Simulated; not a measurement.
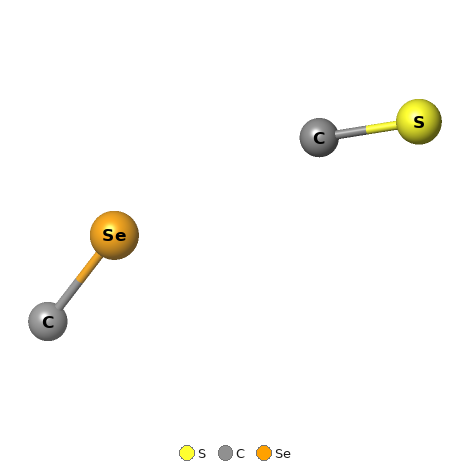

Starting geometry of the run.

The calculation was set up as follows.

```yaml
crystal:
  periodic: [false, false, false]
  atoms:
    - {symbol: S, position_ang: [1.682187, -1.713966, 2.232531]}
    - {symbol: C, position_ang: [1.194057, -0.736524, 1.132234]}
    - {symbol: C, position_ang: [-2.139619, 1.413854, -2.117106]}
    - {symbol: Se, position_ang: [-0.736624, 1.036636, -1.247658]}
basis:
  gaussian: {orbitals: def2-TZVP}
hamiltonian: {xc: pbe0, dispersion: d4}
relax: {f_tol: 0.005, max_steps: 200}
```

It was started with:

```sh
dft run in.yaml --threads 2 --pin off --events-out ev --progress --plain --max-ram 4352MiB
```

Output (its end):

```
1043 factors; their error is unknown
mean field -78240.41411810 eV, -2875.2821855827 hartree, gradient 6.6e-6 eV, S^2 0.000000; 1 other end points of the search recorded, 0 dependent functions left out
the calculation of the forces begins
reference -78240.41414520 eV, -2875.2821865787 hartree; 31, 31 occupied and 116, 116 virtual orbitals, 1043 factors
Total energy: -78240.49603195 eV, -2875.2851958611 hartree
Atom 0 at     0.929892    -1.603473     1.853091 Å, force     0.001181     0.003393    -0.002768 eV/Å
Atom 1 at     1.438878    -0.467594     0.967925 Å, force    -0.001471    -0.003326     0.002599 eV/Å
Atom 2 at    -1.976061     0.773515    -1.453201 Å, force    -0.004233    -0.001891     0.000234 eV/Å
Atom 3 at    -0.392707     1.297552    -1.367814 Å, force     0.004523     0.001824    -0.000064 eV/Å
Dipole moment:     0.332393    -0.187923     0.298980 e Å
```

Time and hardware: the PBE0-D4/def2-TZVP run behind this (4 atoms in its input) took 99 s on 2 threads of Arm Neoverse V2. The host was shared, and the program was a development build.
